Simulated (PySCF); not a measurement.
**EPR calculation, with input and output: C₂H₅AlCl**

- system: C₂H₅AlCl, multiplicity 2, SMILES C[CH2][Al][Cl]
- method: UKS B3LYP, pcH-1 on Al C Cl H, non-relativistic, mean-field spin-orbit, GIAO (PySCF 2.14.0)

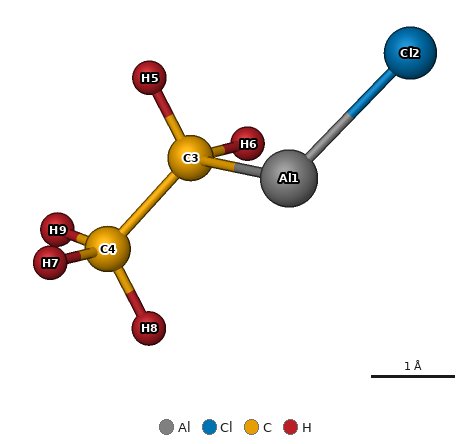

Fig. 1: The structure (ball-and-stick view, seen at a tilt; atoms are numbered from 1 in the order of the input). Sticks mark near contacts.

### Input
```
{"job": {"kind": "epr", "basis": "pcH-1"}, "charge": 0, "multiplicity": 2}
Al    -0.081077     0.460326     0.768888
Cl     0.268514     1.524016     2.579853
C     -1.916814     0.632714     0.041823
C     -2.210474    -0.009756    -1.306840
H     -2.576527     0.235716     0.836807
H     -2.105736     1.722963     0.024697
H     -2.036779    -1.097430    -1.288980
H     -1.570004     0.402340    -2.102864
H     -3.255998     0.147260    -1.618997
```

The first line tells a small driver script what to run in PySCF; the rest is the geometry in Å.

Command:
```bash
OMP_NUM_THREADS=1 python <driver script> task.json out
```

### Output
```
UKS, coarse grid
  cycle   1  E = -781.84492409  |g| = 3.60e-01
  cycle   2  E = -781.78456706  |g| = 4.87e-01
  cycle   3  E = -781.91471203  |g| = 3.79e-02
  cycle   4  E = -781.91511261  |g| = 2.66e-02
  cycle   5  E = -781.91546159  |g| = 4.55e-03
  cycle   6  E = -781.91547255  |g| = 1.13e-03
  cycle   7  E = -781.91547297  |g| = 3.63e-04
UKS, final grid
  cycle   1  E = -781.91543084  |g| = 3.74e-04
  cycle   2  E = -781.91543080  |g| = 4.85e-04
  cycle   3  E = -781.91543093  |g| = 5.65e-05
  cycle   4  E = -781.91543093  |g| = 1.70e-05
E = -781.91543093 Eh   <S^2> = 0.7525 (exact 0.7500)
g shifts (ppm)      1          2          3
  rmc          -134       -134       -134
  gc             41         15         62
  oz_so       -9799       -635       2057
  total       -9893       -754       1985
hyperfine (MHz)  atom isotope    a_iso     a_fc   dipolar eigenvalues
    0  27Al     874.22     875.18    -53.20    -49.19    102.39
    1  35Cl      29.06      28.90    -16.52    -15.24     31.76
    2   13C     122.05     122.09    -17.76    -17.31     35.07
    3   13C      -5.07      -5.07     -0.74     -0.58      1.32
    4    1H       1.38       1.38     -8.33     -1.27      9.60
    5    1H       4.17       4.17     -8.33     -1.13      9.47
    6    1H       1.51       1.52     -2.55     -1.09      3.64
    7    1H       1.34       1.34     -2.53     -1.07      3.59
    8    1H       9.56       9.56     -1.80     -0.78      2.58
```

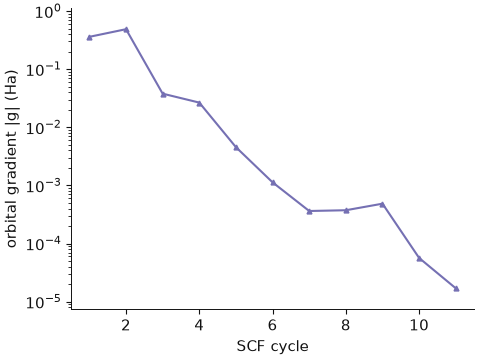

Fig. 2: Convergence of the self-consistent field: orbital gradient |g| against the SCF cycle. All cycles printed in the log are drawn one after another.

### Key numbers

| quantity | value |
| --- | --- |
| outcome | converged |
| total energy | −781.915431 hartree |
| ⟨S²⟩ | 0.752 |
| isotropic g | 1.9994 |
| hardware | 1 CPU thread, shared host |
| wall time | 32 s |
| peak memory | 0.74 GiB |

Hardware: one thread of Arm Neoverse N1. The machine was shared with other jobs.
